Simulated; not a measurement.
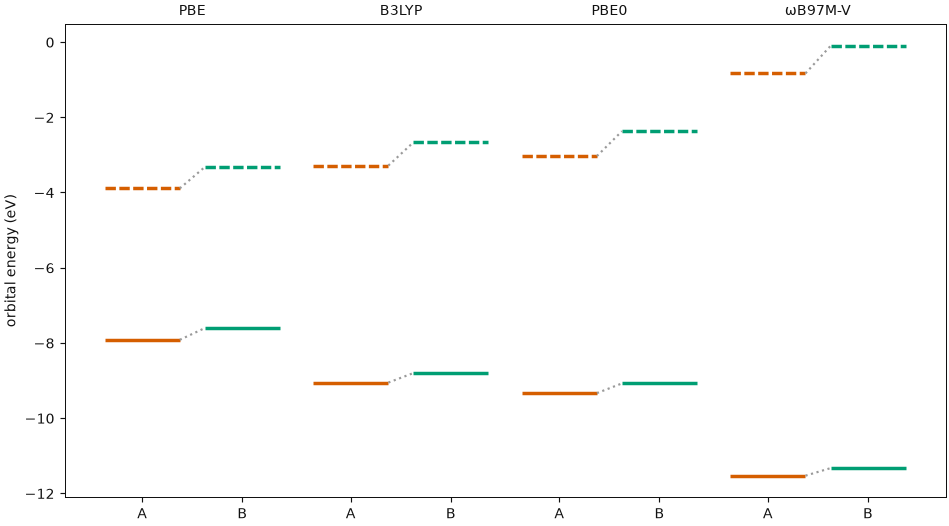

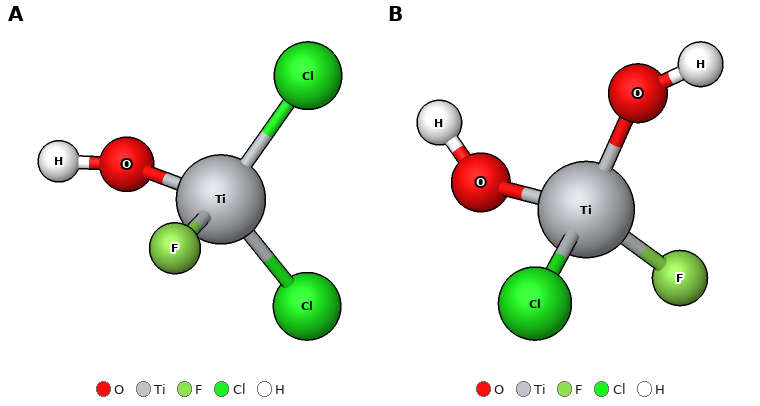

One change: A, TiHOCl₂F (SMILES [OH][Ti]([F])([Cl])[Cl]), becomes B, TiH₂O₂ClF (SMILES [OH][Ti]([OH])([F])[Cl]). Cl on Ti is replaced by OH. HOMO (solid) and LUMO (dashed) computed in def2-TZVPP at PBE0-D4/def2-TZVP geometries, both minima by their frequencies, gas phase.

What does the change do to HOMO and LUMO?

Answer. PBE: the HOMO rises by 0.31 eV, the LUMO rises by 0.57 eV, and the separation goes from 4.03 to 4.28 eV. B3LYP: the HOMO rises by 0.25 eV, the LUMO rises by 0.62 eV, and the separation goes from 5.77 to 6.14 eV. PBE0: the HOMO rises by 0.26 eV, the LUMO rises by 0.66 eV, and the separation goes from 6.30 to 6.71 eV. ωB97M-V: the HOMO rises by 0.20 eV, the LUMO rises by 0.73 eV, and the separation goes from 10.70 to 11.23 eV.

Do the functionals agree on the effect?

Answer. They agree on the direction for both levels; the HOMO shift lies between 0.20 and 0.31 eV and the LUMO shift between 0.57 and 0.73 eV, while the separations themselves differ by up to 6.9 eV between functionals.
